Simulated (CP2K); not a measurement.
# Core excitations of glyoxal

Where do the core excitations of glyoxal lie (O K and C K edges), and which settings decide that?

Calculated with CP2K 2026.2; linear-response TDDFT with core-valence separation, all-electron GAPW.

### 1. Set-up

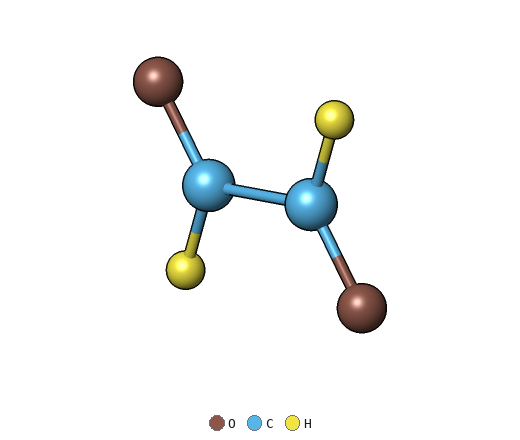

The starting structure, seen from a free direction (oxygen brown, carbon blue, hydrogen yellow).

Bond lengths: O1–C2 1.220 Å, C2–C3 1.499 Å, C3–O4 1.220 Å, C2–H5 1.101 Å, C3–H6 1.101 Å. Angles: O1–C2–C3 120.0°, O1–C2–H5 125.1°, C3–C2–H5 114.9°, C2–C3–O4 120.0°, C2–C3–H6 114.9°, O4–C3–H6 125.1°.

### 2. Geometry

The start structure is a rough guess, built from the bonding pattern.

Contents of run.inp:

```
&GLOBAL
  PROJECT mol
  RUN_TYPE GEO_OPT
  PRINT_LEVEL LOW
  PREFERRED_DIAG_LIBRARY SCALAPACK
&END GLOBAL
&MOTION
  &GEO_OPT
    OPTIMIZER BFGS
    MAX_ITER 60
    MAX_FORCE 6.0E-4
    MAX_DR 6.0E-3
    RMS_DR 3.0E-3
  &END GEO_OPT
&END MOTION
&FORCE_EVAL
  &DFT
    BASIS_SET_FILE_NAME BASIS_MOLOPT_UZH
    POTENTIAL_FILE_NAME POTENTIAL_UZH
    CHARGE 0
    &MGRID
      CUTOFF 320
      REL_CUTOFF 40
    &END MGRID
    &SCF
      EPS_SCF 1.0E-6
      MAX_SCF 60
    &END SCF
    &XC
      &XC_FUNCTIONAL PBE
      &END XC_FUNCTIONAL
    &END XC
  &END DFT
  &SUBSYS
    &CELL
      ABC 10 10 10
      PERIODIC XYZ
    &END CELL
    &TOPOLOGY
      &CENTER_COORDINATES
      &END CENTER_COORDINATES
    &END TOPOLOGY
    &COORD
      O     1.327900   -0.288600   -1.057100
      C     0.737900   -0.131800   -0.000600
      C    -0.737900    0.131800    0.000600
      O    -1.327900    0.288600    1.057100
      H     1.204100   -0.166700    0.995900
      H    -1.204100    0.166700   -0.995900
    &END COORD
    &KIND O
      BASIS_SET TZV2P-MOLOPT-PBE-GTH-q6
      POTENTIAL GTH-PBE-q6
    &END KIND
    &KIND C
      BASIS_SET TZV2P-MOLOPT-PBE-GTH-q4
      POTENTIAL GTH-PBE-q4
    &END KIND
    &KIND H
      BASIS_SET TZV2P-MOLOPT-PBE-GTH-q1
      POTENTIAL GTH-PBE-q1
    &END KIND
  &END SUBSYS
&END FORCE_EVAL
```

Command:

```sh
$ OMP_NUM_THREADS=2 cp2k.psmp -i run.inp -o run.out
```

Numbers of over 12 decimals in the logs are rounded to 6 here.

The log of the run:

```text
 [... set-up and first SCF ...]
    13 DIIS/Diag.  0.46E-06    0.3     0.00000020       -44.5617762157 -1.82E-11
  *** SCF run converged in    13 steps ***
  Electronic density on regular grids:        -22.0000001234       -0.0000001234
  Core density on regular grids:               21.9999999990       -0.0000000010
  Total charge density on r-space grids:       -0.0000001244
  Total charge density g-space grids:          -0.0000001244
  Overlap energy of the core charge distribution:               1.19858e-06
[...]
Total charge density on r-space grids:        0.0000002430
  Total charge density g-space grids:           0.0000002430
  Overlap energy of the core charge distribution:               1.0564e-06
  Self energy of the core charge distribution:               -112.559375
  Core Hamiltonian energy:                                     32.793851
  Hartree energy:                                              46.275892
  Exchange-correlation energy:                                -11.073792
  Total energy:                                               -44.563422
 ENERGY| Total FORCE_EVAL ( QS ) energy [hartree]            -44.563422
```

It took 3 min on 2 threads of Arm Neoverse V2, shared host; peak memory 0.6 GiB; 5.6 min of CPU time.

The optimisation converged. Bond lengths (Å): O1–C2 1.219, C2–C3 1.527, C3–O4 1.219, C–H 1.115.

### 3. O K edge, PBEh(45%), aug-cc-pVTZ

One atom of each bonding pattern is excited: O1 (bonded to C), counted 2 times.

Contents of run.inp:

```
&GLOBAL
  PROJECT mol
  RUN_TYPE ENERGY
  PRINT_LEVEL LOW
  PREFERRED_DIAG_LIBRARY SCALAPACK
&END GLOBAL
&FORCE_EVAL
  &DFT
    BASIS_SET_FILE_NAME EMSL_BASIS_SETS
    POTENTIAL_FILE_NAME POTENTIAL
    AUTO_BASIS RI_XAS MEDIUM
    CHARGE 0
    &MGRID
      CUTOFF 300
      REL_CUTOFF 50
      NGRIDS 5
    &END MGRID
    &QS
      METHOD GAPW
    &END QS
    &POISSON
      PERIODIC NONE
      PSOLVER WAVELET
    &END POISSON
    &SCF
      SCF_GUESS ATOMIC
      EPS_SCF 1.0E-07
      MAX_SCF 60
    &END SCF
    &XC
      &XC_FUNCTIONAL
        &HYB_GGA_XC_PBEH
          _BETA 0.45
        &END HYB_GGA_XC_PBEH
      &END XC_FUNCTIONAL
      &HF
        FRACTION 0.45
        &MEMORY
          MAX_MEMORY 3000
        &END MEMORY
      &END HF
    &END XC
    &XAS_TDP
      &DONOR_STATES
        DEFINE_EXCITED BY_INDEX
        ATOM_LIST 1
        STATE_TYPES 1s
        N_SEARCH 4
        LOCALIZE
      &END DONOR_STATES
      TAMM_DANCOFF T
      N_EXCITED 30
      GRID O 150 200
      &KERNEL
        RI_REGION 3
        &XC_FUNCTIONAL
          &HYB_GGA_XC_PBEH
            _BETA 0.45
          &END HYB_GGA_XC_PBEH
        &END XC_FUNCTIONAL
        &EXACT_EXCHANGE
          FRACTION 0.45
        &END EXACT_EXCHANGE
      &END KERNEL
    &END XAS_TDP
    &LOCALIZE
    &END LOCALIZE
  &END DFT
  &SUBSYS
    &CELL
      ABC 11 11 11
      PERIODIC NONE
    &END CELL
    &TOPOLOGY
      &CENTER_COORDINATES
      &END CENTER_COORDINATES
    &END TOPOLOGY
    &COORD
      O     1.388758   -0.277870   -1.018660
      C     0.752215   -0.128598    0.010288
      C    -0.752396    0.128598   -0.010348
      O    -1.388505    0.277881    1.018848
      H     1.213647   -0.166743    1.024403
      H    -1.213719    0.166732   -1.024530
    &END COORD
    &KIND O
      BASIS_SET aug-cc-pVTZ
      POTENTIAL ALL
    &END KIND
    &KIND C
      BASIS_SET aug-cc-pVTZ
      POTENTIAL ALL
    &END KIND
    &KIND H
      BASIS_SET aug-cc-pVTZ
      POTENTIAL ALL
    &END KIND
  &END SUBSYS
&END FORCE_EVAL
```

The log of the run:

```text
[banner, memory and clock lines left out]
 [... set-up lines ...]
 [... banner ...]
 TOTAL NUMBERS AND MAXIMUM NUMBERS
  Total number of            - Atomic kinds:                                   3
                             - Atoms:                                          6
                             - Shell sets:                                    70
                             - Shells:                                        74
                             - Primitive Cartesian functions:                110
                             - Cartesian basis functions:                    270
                             - Spherical basis functions:                    230
  Maximum angular momentum of the orbital basis functions:                     3
 SCF PARAMETERS         Density guess:                                    ATOMIC
                        max_scf:                                              60
                        max_scf_history:                                       0
                        max_diis:                                              4
                        eps_scf:                                        1.00E-07
                        eps_scf_history:                                0.00E+00
                        eps_diis:                                       1.00E-01
                        eps_eigval:                                     1.00E-05
                        level_shift [a.u.]:                             0.000000
                        Mixing method:                           DIRECT_P_MIXING
                        No outer SCF
 Extrapolation method: initial_guess
 Number of electrons:                                                         30
 Number of occupied orbitals:                                                 15
 Number of molecular orbitals:                                                15
 Number of orbital functions:                                                230
 Number of independent orbital functions:                                    230
 SCF WAVEFUNCTION OPTIMIZATION
  Step     Update method      Time    Convergence         Total energy    Change
     1 P_Mix/Diag. 0.40E+00   16.6     0.18587371      -228.3044409305 -2.28E+02
     2 P_Mix/Diag. 0.40E+00    2.3     0.10987644      -227.9245381121  3.80E-01
     3 P_Mix/Diag. 0.40E+00    2.3     0.07762754      -227.7722717879  1.52E-01
     4 DIIS/Diag.  0.12E-01    2.3     0.05000643      -227.7082535521  6.40E-02
     5 DIIS/Diag.  0.21E-01    2.3     0.01616626      -227.6517201608  5.65E-02
     6 DIIS/Diag.  0.44E-01    2.3     0.01634222      -227.6480614287  3.66E-03
     7 DIIS/Diag.  0.22E-01    2.3     0.01411550      -227.6517543676 -3.69E-03
     8 DIIS/Diag.  0.15E-02    2.3     0.00096839      -227.6528604764 -1.11E-03
     9 DIIS/Diag.  0.83E-03    2.3     0.00009459      -227.6528644603 -3.98E-06
    10 DIIS/Diag.  0.14E-03    2.3     0.00002346      -227.6528648128 -3.53E-07
    11 DIIS/Diag.  0.30E-04    2.3     0.00000473      -227.6528648283 -1.54E-08
    12 DIIS/Diag.  0.28E-05    2.3     0.00000129      -227.6528648290 -7.07E-10
    13 DIIS/Diag.  0.55E-06    2.3     0.00000012      -227.6528648290 -2.57E-11
    14 DIIS/Diag.  0.16E-06    2.3     0.00000003      -227.6528648290 -6.25E-13
  *** SCF run converged in    14 steps ***
  Electronic density on regular grids:        -22.3534473209        7.6465526791
  Core density on regular grids:               30.0000000000       -0.0000000000
  Hard and soft densities (Lebedev):         -164.5450903988     -156.8985384379
  Total Rho_soft + Rho1_hard - Rho1_soft      -29.9999992817
  Total charge density (r-space):               0.0000007183
  Total Rho_soft + Rho0_soft (g-space):         0.0000005578
  Overlap energy of the core charge distribution:               3.99402e-06
  Self energy of the core charge distribution:               -206.866682
  Core Hamiltonian energy:                                    -26.863882
  Hartree energy:                                              65.744286
  Exchange-correlation energy:                                 -6.582026
  Hartree-Fock Exchange energy:                               -12.336624
  GAPW| Exc from hard and soft atomic rho1:                    -9.485835
  GAPW| local Eh = 1 center integrals:                        -31.262106
  Total energy:                                              -227.652865
  !===========================================================================!
  !                              XAS TDP                                      !
  !    Starting TDDFPT driven X-rays absorption spectroscopy calculations     !
  !===========================================================================!
  # Create and initialize the XAS_TDP environment
 LOCALIZE| The spread relative to a set of orbitals is computed
 LOCALIZE| Orbitals to be localized: Those with index between          1 and        4
 LOCALIZE| Spread defined by the Berry phase operator
 LOCALIZE| Optimal unitary transformation generated by Jacobi algorithm
  XAS_TDP| Reference calculation: Restricted Closed-Shell Kohn-Sham
  XAS_TDP| Tamm-Dancoff Approximation (TDA): On
  XAS_TDP| Transition Dipole Representation: VELOCITY
  XAS_TDP| EPS_PGF_XAS: 1.0E-05 (= EPS_PGF_ORB)
  XAS_TDP| EPS_FILTER: 1.0E-10
  XAS_TDP| Radial Grid(s) Info: Kind,  na,  nr
                                   O, 150, 200
  XAS_TDP| RI Region's Radius:  3.00 Ang
  XAS_TDP| XC Kernel Functional(s) used for the kernel:
 [... set-up lines ...]
  XAS_TDP| Exact Exchange Kernel: Yes
  EXACT_EXCHANGE| Scale: 0.450
  EXACT_EXCHANGE| Potential : Coulomb
  EXACT_EXCHANGE| EPS_SCREENING: 1.0E-08
  XAS_TDP| Overlap matrix occupation:  1.00
  # Localizing core orbitals for better identification
    Spread Functional     sum_in -w_i ln(|z_in|^2)    sum_in w_i(1-|z_in|^2)
                          sum_in w_i(1-|z_in|^2)/n
    Initial Spread (Berry) :                 4.6550491999        4.2738577648
                                             1.0684644412
    Localization by iterative Jacobi rotation
    Localization  for spin   1 converged in      2 iterations
    Spread Functional     sum_in -w_i ln(|z_in|^2)    sum_in w_i(1-|z_in|^2)
                          sum_in w_i(1-|z_in|^2)/n
    Total Spread (Berry) :                   0.3041787846        0.3037960359
                                             0.0759490090
  # Diagonalize localized MOs wrt the KS matrix in the subspace of each excited
    atom for better donor state identification.
  # Assign the relevant subset of the    4  lowest energy MOs to excited atoms
                    Associated    Associated        Distance to   MO spread (Ang^2)
  Spin  MO index    atom index     atom kind    MO center (Ang)   -w_i ln(|z_ij|^2)
     1         2             1             O          1.553E-04           1.499E-02
  # Integrating the xc kernel on the atomic grids ...
      Excited atom, natoms in RI_REGION:
                 1                    5
  # Computing the RI 3-center Coulomb integrals ...
  # Computing the RI 3-center Exchange integrals for batch    1(/   1) of 1 atoms of kind: O
  # Start of calculations for donor state of type 1s for atom   1 of kind O
    The following localized MO(s) have been associated with the donor state(s)
    based on the overlap with the components of a minimal STO basis:
                                             Spin   MO index     overlap(sum)
                                                1          2          1.00052
    The next best overlap for spin 1 is 0.00000 for MO with index    1
    Mulliken population analysis retricted to the associated MO(s) yields:
                                                  Spin  MO index     charge
                                                     1         2      1.001
    Calculations done:
    First singlet XAS excitation energy (eV):                525.309137
  !===========================================================================!
  !     End of TDDFPT driven X-rays absorption spectroscopy calculations      !
  !===========================================================================!
 ENERGY| Total FORCE_EVAL ( QS ) energy [hartree]           -227.652865
```

It took 52 s on 2 threads; peak memory 2.8 GiB.

230 basis functions. The leading line of an atom is its first one with 35 % of the strongest within 2.5 eV of its lowest line over the strength cut. The first lines with a strength over 0.0015, states within 0.01 eV together:

| atom | energy (eV) | states | strength, one atom |
| --- | --- | --- | --- |
| O1 (bonded to C), 2 alike | 525.31 | 1 | 0.0486 |
|  | 531.70 | 1 | 0.0024 |
|  | 533.27 | 1 | 0.0017 |
|  | 534.39 | 1 | 0.0057 |
|  | 534.80 | 1 | 0.0033 |
|  | 535.26 | 1 | 0.0059 |
|  | 535.65 | 1 | 0.0057 |

On this uncorrected scale the thresholds (GW2X ionisation energy less its shift, from the run below) lie at O1 534.0 eV; lines above them are discretised continuum.

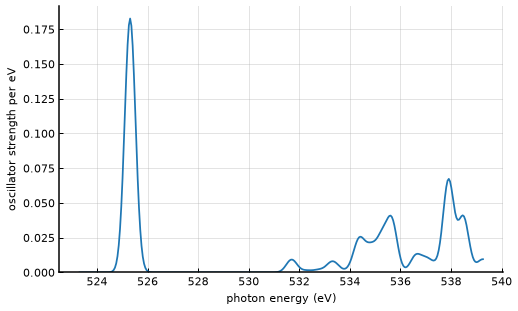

The O K spectrum of all atoms, Gaussian full width 0.5 eV.

### 4. GW2X correction, O K edge

Changed: GW2X switched on. The orbitals of the earlier run with this functional and basis are copied in, so most of the SCF is skipped.

run.inp: that of step 3 with these lines changed.

```diff
@@ -25,3 +25,3 @@
     &SCF
-      SCF_GUESS ATOMIC
+      SCF_GUESS RESTART
       EPS_SCF 1.0E-07
@@ -64,2 +64,4 @@
       &END KERNEL
+      &GW2X
+      &END GW2X
     &END XAS_TDP
```

The log of the run:

```text
 [... SCF ...]
 Total energy:                                              -227.652865
 [...]
  # Start of calculations for donor state of type 1s for atom   1 of kind O
    The following localized MO(s) have been associated with the donor state(s)
    based on the overlap with the components of a minimal STO basis:
                                             Spin   MO index     overlap(sum)
                                                1          2          1.00052
    The next best overlap for spin 1 is 0.00000 for MO with index    1
    Mulliken population analysis retricted to the associated MO(s) yields:
                                                  Spin  MO index     charge
                                                     1         2      1.001
    - GW2X correction for donor MO with spin  1 and MO index    2:
                             iteration                convergence (eV)
                                     1                       17.130816
                                     2                        5.908724
                                     3                        0.243150
                                     4                        0.000275
      Final GW2X shift for this donor MO (eV):   3.225888
    Calculations done:
    First singlet XAS excitation energy (eV):                528.535021
    Ionization potentials for XPS (GW2X):                    537.261804
  !===========================================================================!
  !     End of TDDFPT driven X-rays absorption spectroscopy calculations      !
  !===========================================================================!
 ENERGY| Total FORCE_EVAL ( QS ) energy [hartree]           -226.663100
```

Elapsed: 25 s, on 2 threads; peak memory 3 GiB.

The closing ENERGY line (-226.663 Ha) differs from the SCF total energy (-227.653 Ha); it is printed after the GW2X step and isn't used here.

Against PBEh(45%) in aug-cc-pVTZ, the leading line moves by +3.22 eV, to 528.53 eV.

| atom | GW2X shift (eV) | core ionisation energy (eV) | leading line (eV) | term value (eV) |
| --- | --- | --- | --- | --- |
| O1 | 3.23 | 537.26 | 528.53 | 8.73 |

### 5. C K edge, PBEh(45%), aug-cc-pVTZ

One atom of each bonding pattern is excited: C2 (bonded to C, O and H), counted 2 times.

run.inp: that of step 4 with these lines changed.

```diff
@@ -45,3 +45,3 @@
         DEFINE_EXCITED BY_INDEX
-        ATOM_LIST 1
+        ATOM_LIST 2
         STATE_TYPES 1s
@@ -52,3 +52,3 @@
       N_EXCITED 30
-      GRID O 150 200
+      GRID C 150 200
       &KERNEL
@@ -64,4 +64,2 @@
       &END KERNEL
-      &GW2X
-      &END GW2X
     &END XAS_TDP
```

The log of the run:

```text
 [... SCF ...]
 Total energy:                                              -227.652865
 [...]
  # Start of calculations for donor state of type 1s for atom   2 of kind C
    The following localized MO(s) have been associated with the donor state(s)
    based on the overlap with the components of a minimal STO basis:
                                             Spin   MO index     overlap(sum)
                                                1          4          1.00860
    The next best overlap for spin 1 is 0.00000 for MO with index    1
    Mulliken population analysis retricted to the associated MO(s) yields:
                                                  Spin  MO index     charge
                                                     1         4      1.010
    Calculations done:
    First singlet XAS excitation energy (eV):                280.664781
  !===========================================================================!
  !     End of TDDFPT driven X-rays absorption spectroscopy calculations      !
  !===========================================================================!
 ENERGY| Total FORCE_EVAL ( QS ) energy [hartree]           -227.652865
```

Run time: 23 s. Hardware: 2 threads; peak memory 2.8 GiB.

230 basis functions. The leading line of an atom is its first one with 35 % of the strongest within 2.5 eV of its lowest line over the strength cut. The first lines with a strength over 0.0015, states within 0.01 eV together:

| atom | energy (eV) | states | strength, one atom |
| --- | --- | --- | --- |
| C2 (bonded to C, O and H), 2 alike | 280.67 | 1 | 0.0574 |
|  | 285.50 | 1 | 0.0173 |
|  | 286.98 | 1 | 0.0178 |
|  | 288.28 | 1 | 0.0049 |
|  | 288.44 | 1 | 0.0036 |
|  | 288.88 | 1 | 0.0101 |
|  | 289.48 | 1 | 0.0066 |

On this uncorrected scale the thresholds (GW2X ionisation energy less its shift, from the run below) lie at C2 289.3 eV; lines above them are discretised continuum.

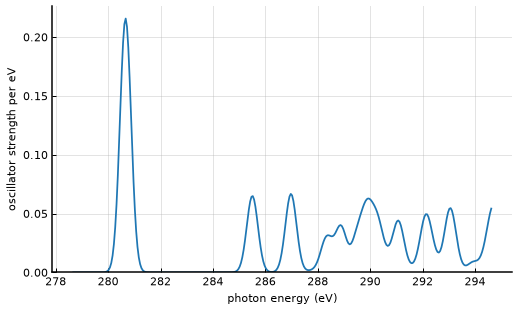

The C K spectrum of all atoms, Gaussian full width 0.5 eV.

### 6. GW2X correction, C K edge

Changed: GW2X switched on. The orbitals of the earlier run with this functional and basis are copied in, so most of the SCF is skipped.

run.inp: that of step 5 with these lines changed.

```diff
@@ -64,2 +64,4 @@
       &END KERNEL
+      &GW2X
+      &END GW2X
     &END XAS_TDP
```

The log of the run:

```text
 [... SCF ...]
 Total energy:                                              -227.652865
 [...]
  # Start of calculations for donor state of type 1s for atom   2 of kind C
    The following localized MO(s) have been associated with the donor state(s)
    based on the overlap with the components of a minimal STO basis:
                                             Spin   MO index     overlap(sum)
                                                1          4          1.00860
[...]
3                        0.009426
      Final GW2X shift for this donor MO (eV):   5.646261
    Calculations done:
    First singlet XAS excitation energy (eV):                286.311042
    Ionization potentials for XPS (GW2X):                    294.901790
  !===========================================================================!
  !     End of TDDFPT driven X-rays absorption spectroscopy calculations      !
  !===========================================================================!
 ENERGY| Total FORCE_EVAL ( QS ) energy [hartree]           -226.663100
```

Wall time 26 s (2 threads); peak memory 3.1 GiB; 46 s of CPU time.

The closing ENERGY line (-226.663 Ha) differs from the SCF total energy (-227.653 Ha); it is printed after the GW2X step and isn't used here.

Against PBEh(45%) in aug-cc-pVTZ, the leading line moves by +5.64 eV, to 286.31 eV.

| atom | GW2X shift (eV) | core ionisation energy (eV) | leading line (eV) | term value (eV) |
| --- | --- | --- | --- | --- |
| C2 | 5.65 | 294.90 | 286.31 | 8.59 |

[end of part 1 of 2]

[Banner, clock and machine lines of the logs are left out without a mark of their own.]

[Logs are printed without paths, hosts, clocks, repeated set-up lines and the standing remarks that a program may print on its own settings, such as how far it seeks lower states.]

[Hosts, paths, dates, database ids (printed as entryN), source tags and the programs' standing remarks are cut or masked in the printed files.]
